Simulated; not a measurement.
# AlAu in the L11 ordering: electron–phonon coupling and resistivity, part 3 of 5

Each step names its level of theory.

So far. Step 3 (Relaxing tightly for phonons): The largest force is now zero by symmetry and the largest stress component 1.1e-4 GPa, small enough for phonons. Step 4 (Phonons: q 2×2×2, k 6×6×6): Among the solved wavevectors the lowest mode, translations apart, is 44.3 cm⁻¹, so these are real on this k mesh. The relaxed cell has a = 3.162, c = 12.045 Å (conventional setting).

The structure was built from a prototype and need not be the compound's stable phase.

**5. Electron–phonon run: q 2×2×2, k 6×6×6, scattering 12×12×12**

Level of this step: DFT PBE, scalar-relativistic, plane waves, PAW.

A first run on coarse meshes.

File input.yaml:

```yaml
crystal:
  lattice:
    - [3.8088469619, 1.5727054072, 1.5727054072]
    - [1.5727054072, 3.8088469619, 1.5727054072]
    - [1.5727054072, 1.5727054072, 3.8088469619]
  atoms:
    - { symbol: Al, position: [0.0, 0.0, 0.0] }
    - { symbol: Au, position: [0.5, 0.5, 0.5] }
kpoints:
  mp_grid: { grid: [6, 6, 6] }
hamiltonian:
  xc: pbe
scf:
  occupations: { method: methfessel_paxton, width: 0.2 }
output:
  eigenvalues: true
phonons:
  method: dfpt
  qmesh: [2, 2, 2]
  temperatures: { t_max: 1000, t_step: 50 }
  qpath:
    path:
      - [[0.0, 0.0, 0.0], [0.5, 0.5, 0.5], [0.79886853, 0.20113147, 0.5]]
      - [[0.5, -0.20113147, 0.20113147], [0.5, 0.0, 0.0], [0.0, 0.0, 0.0], [0.35056573, -0.35056573, 0.0]]
      - [[0.64943427, 0.0, 0.35056573], [0.5, 0.0, 0.5], [0.0, 0.0, 0.0]]
    npoints: 10
  electrical_resistivity:
    mesh: [12, 12, 12]
    temperatures: [20.0, 50.0, 77.0, 100.0, 150.0, 200.0, 300.0, 400.0, 600.0, 800.0]
  electron_occupations: "off"
```

Launch:

```bash
dft run input.yaml --threads 4 --pin off --max-ram 8192MiB --backend cpu --events-out ev --progress --plain --runs-dir out
```

Numbers of over 12 decimals in the logs are rounded to 6 here.

What it wrote:

```text
[...]
Crystal: 2 atoms, lattice volume = 34.774 Å³
Basis set: ecut = 420 eV, 673 PW (Γ), exchange–correlation on 60×60×60 points (8 copies of the dense FFT grid, shifted against one another)
Bands: 15, of which v1, the nominal top of the filled ones, is band 11 counted from 1 (10 counted from 0)
Symmetry: 12 space group operations
k-points: 32 of 216
[...]
SCF iter   1: F=—  HF=-13687.435874 eV  |F-HF|=—  |Δ(HF+E_count)|=         —  Δρ=3.45e-3  dr2=7.97e-3  ethr=1.77e-3  ⟨swp⟩=4.3  Hψ=2181  notcnv=0
[...]
SCF iter   9: F=-13687.434115 eV  HF=-13687.434115 eV  |F-HF|=9.09e-12  |Δ(HF+E_count)|=  5.46e-12  S|Δr|=    0.00e0  Δρ=2.95e-8  dr2=2.61e-13  ethr=1.00e-12  ⟨swp⟩=5.1  Hψ=1791  notcnv=0
SCF 1 converged in 9 iterations: F = -13687.434115 eV  dr2 = 2.61e-13
[...]
SCF iter   2: F=-13687.434115 eV  HF=-13687.434115 eV  |F-HF|=1.82e-12  |Δ(HF+E_count)|=   1.82e-8  S|Δr|=    0.00e0  Δρ=7.94e-8  dr2=1.02e-12  ethr=1.00e-12  ⟨swp⟩=5.8  Hψ=1963  notcnv=0
SCF 2 converged in 2 iterations: F = -13687.434115 eV  dr2 = 1.02e-12
[...]
SCF iter   1: F=—  HF=-13687.435874 eV  |F-HF|=—  |Δ(HF+E_count)|=         —  Δρ=3.45e-3  dr2=7.97e-3  ethr=1.77e-3  ⟨swp⟩=4.3  Hψ=2181  notcnv=0
[...]
SCF iter   9: F=-13687.434115 eV  HF=-13687.434115 eV  |F-HF|=5.46e-12  |Δ(HF+E_count)|=  5.46e-12  S|Δr|=    0.00e0  Δρ=2.99e-8  dr2=2.72e-13  ethr=1.00e-12  ⟨swp⟩=2.0  Hψ=940  notcnv=0
SCF 3 converged in 9 iterations: F = -13687.434115 eV  dr2 = 2.72e-13
[...]
SCF converged after 9 iterations
[...]
Free energy (F): -13687.434115 eV
[...]
Internal energy: -13687.433913 eV  (E = F + TS)
E sigma→0 (E₀):  -13687.434065 eV
Entropy (-TS):   -0.000203 eV (-0.101 meV/atom)
Fermi energy:    13.728711 eV
[...]
--- Band table (eV; the first three rows and the last of 32) ---
  k-point 0: bands = [... 7 lower, 9.0638, 9.6227, 9.6227, 12.9401, 16.9096, 22.3890, 22.3890, 25.6717]
  k-point 1: bands = [... 7 lower, 9.0884, 9.3628, 9.5586, 13.7349, 17.4476, 19.3098, 21.7721, 23.3015]
  k-point 2: bands = [... 7 lower, 9.2476, 9.2483, 10.2567, 14.0130, 16.0291, 19.3337, 20.8297, 21.2300]
  k-point 31: bands = [... 7 lower, 9.0267, 9.0267, 9.7374, 9.7374, 22.4279, 23.3509, 23.3509, 23.9734]
[...]
ASR residual: 5.531e-6 → 0.000e0 eV/Å²; symmetrization residual: 3.343e-7 eV/Å²
  ASR residual per site (eV/Å²): 5.53e-6 3.07e-6
  Γ frequencies (cm⁻¹): 0.00 0.00 0.00 141.16 141.16 233.17
--- Phonons (arbitrary-q DFPT): 4 irreducible q on the 2×2×2 mesh ---
[...]
interpolated dispersion: 73 rows × 6 modes
[...]
--- Electrical resistivity: potentials and phonons of a 2×2×2 supercell ---
  scattering by harmonic phonons alone, with no dipole-dipole term; scattering by other electrons, impurities, surfaces and spin disorder is left out, and so is spin–orbit coupling
  the resistivity is that of a variational response, whose dependence on the energy is improved iteratively
  at the Fermi level of each mesh (of a tensor a third of its trace):
           mesh   spin    states/(eV spin)  plasma energy (eV)         λ      λ_tr    ħω_log (meV)
       12×12×12                     0.3578              8.6239    0.5668    0.5704          10.864
          6×6×6                     0.3307              8.0723    0.5304    0.5534          10.944
          3×3×3                     1.0432              6.7009    1.0836    1.5529           9.049
  resistivity on the deck's mesh, µΩ·cm:
     T (K)       trace/3  mesh converged            xx            yy            zz    lowest order   relaxation time
     20.00     9.9722e-2              no     9.9722e-2     9.9722e-2     9.9722e-2       1.4118e-1         1.0094e-1
     50.00     8.3037e-1              no     8.3037e-1     8.3037e-1     8.3037e-1       9.0371e-1         7.7362e-1
     77.00      1.6559e0              no      1.6559e0      1.6559e0      1.6559e0        1.7474e0          1.5670e0
    100.00      2.4169e0              no      2.4169e0      2.4169e0      2.4169e0        2.5142e0          2.3191e0
    150.00      4.0889e0              no      4.0889e0      4.0889e0      4.0889e0        4.1933e0          3.9903e0
    200.00      5.7240e0              no      5.7240e0      5.7240e0      5.7240e0        5.8426e0          5.6255e0
    300.00      8.9101e0              no      8.9101e0      8.9101e0      8.9101e0        9.0721e0          8.8022e0
    400.00      1.2047e1              no      1.2047e1      1.2047e1      1.2047e1        1.2259e1          1.1922e1
    600.00      1.8290e1              no      1.8290e1      1.8290e1      1.8290e1        1.8608e1          1.8122e1
    800.00      2.4559e1              no      2.4559e1      2.4559e1      2.4559e1        2.4986e1          2.4340e1
  mean free path at 20 K (of a tensor a third of its trace): 1016 nm by what each carries, 812 by the Fermi surface alone
[...]
Hall coefficient in a weak field at 800 K (a third of the trace): (none: it, or that of a finer mesh, parts from a neighbouring mesh's by over half of the finer one's) (as a tensor it moves by 58.5 % between the two finest meshes); by each state's relaxation time: -8.091e-11 m³/C; by a constant relaxation time: -6.437e-11 m³/C
  the resistivity times a path that all electrons share, by the Fermi surface of the deck's mesh alone (a third of the trace): 7.955e-16 Ω·m²
  not converged in the mesh (λ; λ_tr; the resistivity at 20 K by 23.26 %; the resistivity at 50 K by 26.13 %; the resistivity at 77 K by 25.35 %; the resistivity at 100 K by 24.94 %; the resistivity at 150 K by 24.61 %; the resistivity at 200 K by 24.54 %; the resistivity at 300 K by 24.54 %; the resistivity at 400 K by 24.55 %; the resistivity at 600 K by 24.64 %; the resistivity at 800 K by 24.84 %): between neighb [...]
  vibrations of 8 cells: unjudged by the run; compare a larger repeat
  the changes of the potential over all sites missed a rigid shift's by 0.00 % (the site terms' by 0.02 %)
  between the force constants' wavevectors the phonons are obtained by Fourier interpolation alone: phonons.electron_occupations is off
```

It took 47 s on 4 threads of Arm Neoverse V2, shared host; peak memory 0.65 GiB.

This step gave:

| Item | Value |
| --- | --- |
| resistivity at 300 K | 8.91 μΩ cm, mean of the axes |
| coupling constant λ | 0.5668 |
| density of states at the Fermi level | 0.3578 states/eV a spin and cell |
| log mean phonon energy ħω_log | 10.86 meV |
| transport coupling constant λ_tr | 0.5704, 0.5704, 0.5704 (xx, yy, zz) |
| Drude plasma energy | 8.624, 8.624, 8.624 eV (xx, yy, zz) |
| resistivity times mean free path | 7.955, 7.955, 7.955 × 10⁻¹⁶ Ω m² (xx, yy, zz) |
| second-moment phonon energy ħω₂ | 16.68 meV, from the broadened α²F curve |
| coupling λ by branch | 0.148, 0.128, 0.0647, 0.0497, 0.141, 0.0356 (branches by rank of frequency) |

Solved on the 2×2×2 mesh alone; all other wavevectors are interpolated. The phonon branches at the labelled points (cm⁻¹):

```
     point  branch 1  branch 2  branch 3  branch 4  branch 5  branch 6
         Γ         0         0         0       141       141       233
         T        50        50        89       152       152       275
        H2        55        58        79       184       206       250
jump to H0        55        58        79       184       206       250
         L        59        68        98       160       215       261
         Γ         0         0         0       141       141       233
        S0        53        63        78       188       203       250
jump to S2        53        63        78       188       203       250
         F        44        50        58       156       220       244
         Γ         0         0         0       141       141       233
```

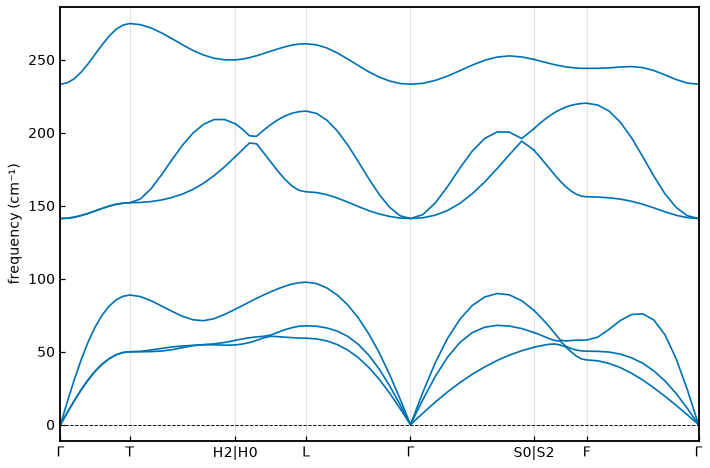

Phonon branches along the path.

The Eliashberg function α²F has structure finer than the step of the table below, so its rows give means over 2.5 meV, whole bins alone (the curve runs from 0.133 to 33.9 meV). Peaks (meV: height): α²F 7.05: 0.403, 25.68: 0.577, 31.27: 0.293; α²F tr 7.05: 0.469, 19.56: 0.241, 25.68: 0.476, 31.27: 0.255.

Eliashberg function α²F against phonon energy; means over each step:

```csv
phonon energy (meV),α²F,α²F tr
2.5,0.0137,0.0105
5.0,0.105,0.120
7.5,0.253,0.284
10.0,0.0797,0.0954
12.5,0.00487,0.00556
15.0,0,0
17.5,0.0174,0.0158
20.0,0.173,0.164
22.5,0.177,0.148
25.0,0.405,0.331
27.5,0.121,0.0957
30.0,0.0974,0.0913
32.5,0.125,0.0957
```

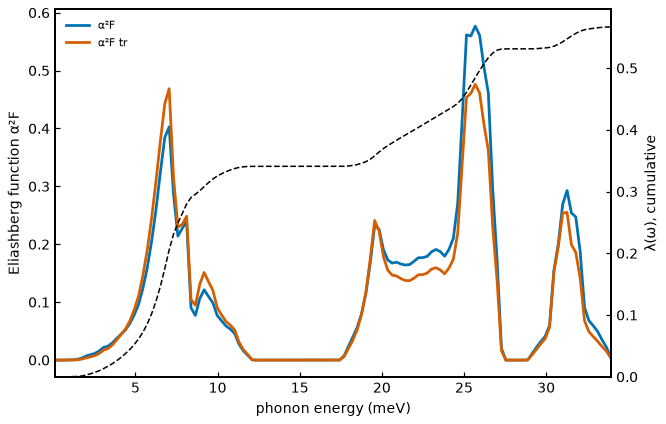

Eliashberg function α²F, plotted against phonon energy. The dashed line is the running λ.

Phonon-limited, linearised Boltzmann equation on a 12x12x12 mesh. The resistivity, along x by temperature:

```csv
temperature (K),"resistivity, along x (μΩ cm)"
20,0.0997
50,0.830
77,1.66
100,2.42
150,4.09
200,5.72
300,8.91
400,12.1
600,18.3
800,24.6
```

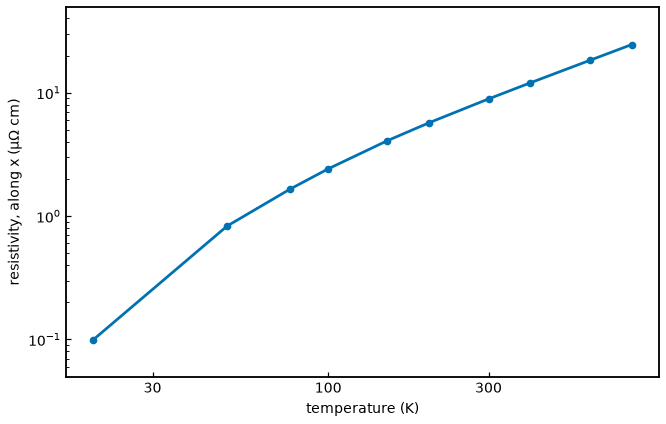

Resistivity, along x, plotted against temperature.

The crystal's axes do not lie along x, y and z, so these columns mix them; the principal values at 300 K are 7.38, 9.68 and 9.68 μΩ cm. Resistivity, by row:

```csv
T (K),ρ_xx (μΩ cm),ρ_yy,ρ_zz,"ρ by Ziman's lowest order, mean","ρ by relaxation times, mean",within 2 % of the coarser mesh
20,0.09972,0.09972,0.09972,0.1412,0.1009,no
50,0.8304,0.8304,0.8304,0.9037,0.7736,no
77,1.656,1.656,1.656,1.747,1.567,no
100,2.417,2.417,2.417,2.514,2.319,no
150,4.089,4.089,4.089,4.193,3.99,no
200,5.724,5.724,5.724,5.843,5.625,no
300,8.91,8.91,8.91,9.072,8.802,no
400,12.05,12.05,12.05,12.26,11.92,no
600,18.29,18.29,18.29,18.61,18.12,no
800,24.56,24.56,24.56,24.99,24.34,no
```

Some points of the scattering mesh along the symmetry lines, up to three branches each (those of largest λ), at most 39 rows; the frequencies are those of the scattering step, which can differ from the solved and plainly interpolated ones; single rows converge slowly. Mode couplings:

```
    q1      q2      q3  branch  ħω (meV)     λ_q  half width (meV)
0.1667  0.1667  0.1667       1      3.26   0.215           0.00257
0.1667  0.1667  0.1667       2      3.26   0.215           0.00257
0.1667  0.1667  0.1667       3      6.07  0.0666           0.00276
0.3333  0.3333  0.3333       1      5.46   0.208           0.00697
0.3333  0.3333  0.3333       2      5.46   0.208           0.00697
0.3333  0.3333  0.3333       6     32.76  0.0495            0.0597
   0.5       0       0       1      7.34   0.102           0.00619
   0.5       0       0       2       8.4  0.0712           0.00565
   0.5       0       0       5     26.64   0.212             0.169
0.3333       0       0       1      6.65   0.122           0.00606
0.3333       0       0       2      7.81  0.0858           0.00588
0.3333       0       0       5     24.56   0.237             0.161
0.1667       0       0       1      4.21   0.282           0.00562
0.1667       0       0       3      6.67   0.149           0.00743
0.1667       0       0       5     19.98   0.215            0.0964
0.3333       0  0.3333       1       4.7   0.185           0.00459
0.3333       0  0.3333       2       5.9   0.141            0.0055
0.3333       0  0.3333       5     25.29   0.117             0.084
0.1667       0  0.1667       1      2.65   0.418           0.00331
0.1667       0  0.1667       2      4.02   0.188           0.00341
0.1667       0  0.1667       5     20.07   0.129            0.0583
```

Largest shares of lambda; single rows converge slowly. Strongest modes:

```csv
q1,q2,q3,star,branch,ħω (meV),λ_q,half width (meV)
0,0.08333,0.08333,6,1,1.368,0.7879,0.001658
0.08333,0.1667,0.25,12,1,3.754,0.3359,0.005322
0,0.08333,0.1667,12,1,2.996,0.3305,0.003334
0,0.1667,-0.25,12,5,24.41,0.279,0.1869
0.08333,0.25,-0.08333,12,5,23.01,0.2603,0.1549
0.08333,0.1667,-0.25,12,5,25.37,0.2556,0.1848
0.08333,0.1667,0.1667,6,1,2.088,0.5109,0.002505
0.08333,0.1667,-0.1667,12,5,23.53,0.2548,0.1586
```

300 K. Cumulative share of the conductivity, along x against mean free path:

```csv
mean free path (nm),"cumulative share of the conductivity, along x"
3.98,0.00331
4.47,0.00393
5.01,0.00559
5.62,0.0184
6.31,0.0468
7.08,0.0985
7.94,0.234
8.91,0.432
10,0.609
11.2,0.806
12.6,0.883
14.1,0.961
15.8,0.999
```

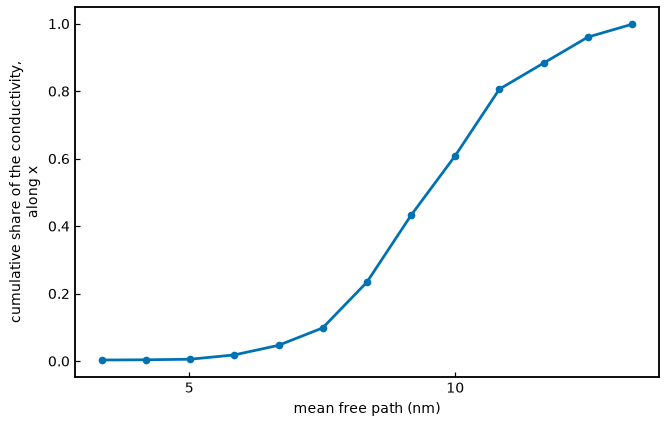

Cumulative share of the conductivity, along x, plotted against mean free path.

Resistivity by mesh:

| mesh | T (K) | mean rho (μΩ cm) |
| --- | --- | --- |
| 12x12x12 | 20 | 0.09972 |
| 12x12x12 | 300 | 8.91 |
| 12x12x12 | 800 | 24.56 |
| 6x6x6 | 20 | 0.1084 |
| 6x6x6 | 300 | 9.82 |
| 6x6x6 | 800 | 27.15 |
| 3x3x3 | 20 | 0.4973 |
| 3x3x3 | 300 | 28.69 |
| 3x3x3 | 800 | 56.3 |

The modes has structure finer than the step of the table below, so its rows give means over 25 cm⁻¹, whole bins alone (the curve runs from -10 to 293 cm⁻¹). Peaks (cm⁻¹: height): Al 157.6: 0.0528, 207.1: 0.035, 250.9: 0.0642; Au 56.6: 0.100.

Phonopy on the run's constants, 21x21x21 mesh, Gaussian sigma 2.2 cm⁻¹. The modes by wavenumber; means over each step; values in 1/cm⁻¹/cell:

```
wavenumber (cm⁻¹)       Al       Au
               25   6.4e-4  0.00641
               50  0.00348   0.0622
               75  0.00109   0.0405
              100   7.2e-5  0.00557
              125   1.5e-5   1.8e-6
              150   0.0266  0.00151
              175   0.0204   8.3e-4
              200   0.0233   6.7e-4
              225  0.00704   2.7e-4
              250   0.0351  0.00197
              275  0.00224   4.2e-5
```

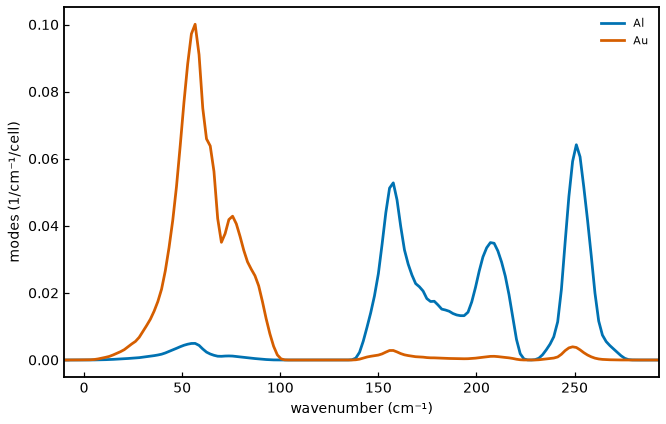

Modes against wavenumber.

No LO-TO term; unit eigenvectors of the mass-weighted matrix. The modes at Γ (shares of kinetic energy by element, %):

```csv
mode,frequency (cm⁻¹),symmetry,Al %,Au %
1,0.0,unnamed,12,88
2,0.0,unnamed,12,88
3,0.0,unnamed,12,88
4,141.2,Eu,88,12
5,141.2,Eu,88,12
6,233.2,A2u,88,12
```

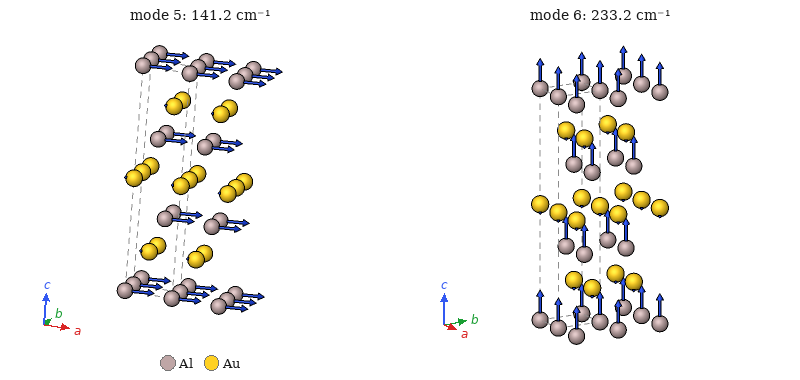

Displacement patterns of modes 5 and 6 at Γ; arrows are exaggerated. 2×2×1 conventional cells are drawn. Some periodic images of atoms are drawn too.

The crystal's axes are tilted against x, y and z, so components by x, y and z mix them. Some states were left unconverged by the eigensolver. By its own test the run is not converged in the mesh. λ = 0.567 and 8.91 μΩ cm at 300 K. The run's own test puts 25 % between its two finest meshes on the component of the resistivity at 300 K that moves most, so it is not converged.

**6. Electron–phonon run: q 3×3×3, k 9×9×9, scattering 12×12×12**

The next rung changes the q mesh, which sets the reach of the force constants and couplings; the k mesh of the density and its response.

input.yaml: that of step 5 with these lines changed.

```diff
@@ -9,3 +9,3 @@
 kpoints:
-  mp_grid: { grid: [6, 6, 6] }
+  mp_grid: { grid: [9, 9, 9] }
 hamiltonian:
@@ -18,3 +18,3 @@
   method: dfpt
-  qmesh: [2, 2, 2]
+  qmesh: [3, 3, 3]
   temperatures: { t_max: 1000, t_step: 50 }
@@ -29,2 +29 @@
     temperatures: [20.0, 50.0, 77.0, 100.0, 150.0, 200.0, 300.0, 400.0, 600.0, 800.0]
-  electron_occupations: "off"
```

What it wrote:

```text
[the first part of the log is left out]
  E_vxc        = -305.304079  (∫ρ·V_xc dr)
  E_paw        = -10172.728749  (= ΣΔE_a)
  E_vpaw       = -363.799459  (= ΣTr[D̂ρ^β])
  E_aug_tail   = 0.001418  (compensation charges beyond the density's cutoff)
  E_ewald      = -2470.822915
  E_smearing   = -0.001376  (= −TS)
  E_closure    = -0.000000  (closes the sum)
  Σ components = -13687.423445   (vs F -13687.423445, Δ=0.00e0)
--- Band table (eV; the first three rows and the last of 85) ---
  k-point 0: bands = ["-92.2502", "-43.7769", "-43.5928", "-43.5928", "3.4779", "7.7636", "9.0346", "9.0346", "9.6050", "9.6050", "12.9407", "16.9114", "22.3998", "22.3998", "25.6634"]
  k-point 1: bands = ["-92.2500", "-43.7762", "-43.5991", "-43.5944", "3.7605", "7.9128", "8.9061", "9.1870", "9.3092", "9.5586", "13.3615", "17.1369", "20.7104", "22.0574", "24.0821"]
  k-point 2: bands = ["-92.2495", "-43.7745", "-43.6151", "-43.5986", "4.5742", "8.1088", "8.7162", "8.8961", "9.3625", "9.6839", "14.0686", "17.9209", "17.9450", "21.5382", "22.6181"]
  k-point 84: bands = ["-92.2500", "-43.7770", "-43.5991", "-43.5945", "6.0439", "6.3356", "8.8998", "9.0007", "9.1450", "9.6845", "9.7786", "20.6226", "21.9555", "22.5649", "25.0190"]
--- Phonons (Γ-DFPT): 2 representative perturbations + reference (Σ response iterations 8) ---
  ASR residual: 7.868e-6 → 0.000e0 eV/Å²; symmetrization residual: 3.213e-7 eV/Å²
  ASR residual per site (eV/Å²): 7.87e-6 3.67e-6
  Γ frequencies (cm⁻¹): 0.00 0.00 0.00 139.52 139.52 227.92
--- Phonons (arbitrary-q DFPT): 6 irreducible q on the 3×3×3 mesh ---
  q = [0.0000, 0.0000, 0.0000] (star 1, of the zone-centre solve; hermiticity 2.43e-7, symmetrization 2.41e-12): -0.00 -0.00 0.00 139.52 139.52 227.92
  q = [0.0000, 0.0000, 0.3333] (star 6, 4 solved perturbations in 2268 linear systems a pass and spin channel, the states on 729 of 729 k-point pairs; hermiticity 4.60e-8, symmetrization 1.12e-12): 46.30 62.70 87.78 152.53 194.59 256.08
  q = [0.0000, 0.3333, 0.3333] (star 6, 4 solved perturbations in 2268 linear systems a pass and spin channel, the states on 729 of 729 k-point pairs; hermiticity 6.61e-8, symmetrization 8.11e-13): 40.14 44.49 73.68 149.42 192.26 247.68
  q = [0.0000, 0.3333, -0.3333] (star 6, 4 solved perturbations in 2196 linear systems a pass and spin channel, the states on 729 of 729 k-point pairs; hermiticity 9.23e-8, symmetrization 5.00e-13): 52.42 63.79 76.24 193.34 199.46 249.91
  q = [0.3333, 0.3333, 0.3333] (star 2, 2 solved perturbations on 405 of 729 k-point pairs; hermiticity 5.30e-8, symmetrization 8.67e-13): 45.88 45.88 83.45 148.00 148.00 282.97
  q = [0.3333, 0.3333, -0.3333] (star 6, 4 solved perturbations in 2268 linear systems a pass and spin channel, the states on 729 of 729 k-point pairs; hermiticity 8.11e-8, symmetrization 4.84e-13): 46.28 54.08 74.62 155.45 200.60 263.97
  sum rule: each row above includes the acoustic sum rule's correction from the zone centre's row sums; it moved no ω² by more than (0.43 cm⁻¹)²
  mesh force constants: q→R imaginary residual 0.00e0; ASR residual 7.868e-6 → 0.000e0 eV/Å²; symmetrization residual 3.553e-15 eV/Å²
  interpolated dispersion: 73 rows × 6 modes
  density of states and harmonic sums: on the 24×24×24 q-mesh, interpolated from the force constants of a 3×3×3 supercell (no non-analytic term)
  largest difference from the sums on the solved wave vectors: F 3.30e-2 eV, S 4.26e-5 and C_V 9.56e-6 eV/K
  zero-point energy: 0.048552 eV/cell   skipped modes (ω ≤ 0): 3   left out of the sums: 3.62e-5 of the cell's modes: C_V's classical limit lies that fraction below 3 k_B per atom; for a crystal, a wire or a layer, F and S can be off by more, and a phonons.interpolated_qmesh denser along its periods is the remedy for the sampling
Error: SIGTERM received: electrical resistivity: cancelled by the caller after 1408 completed wavevectors of the electron–phonon scattering
the run failed on this as well: cancelled with checks, solves or products behind the SCF's last iteration cut short or not begun: the result was reported, with what was finished by then. Run again (if it sets checkpoint.write, name a new directory there), the deck makes that work
The harmonic force constants that this run solved are whole in <dir>
```

The job ended after 8.9 min (4 threads; peak memory 3.6 GiB).

The run was cut off at its time limit.

The program's message: “electrical resistivity: cancelled by the caller after 1408 completed wavevectors of the electron–phonon scattering”

The run did not finish in the time allowed, so it gives no couplings or resistivity.

[end of part 3 of 5]

[Logs are printed without paths, hosts, clocks, repeated set-up lines and the standing remarks that a program may print on its own settings, such as how far it seeks lower states.]

[Hosts, paths, dates, database ids (printed as entryN), source tags and the programs' standing remarks are cut or masked in the printed files.]
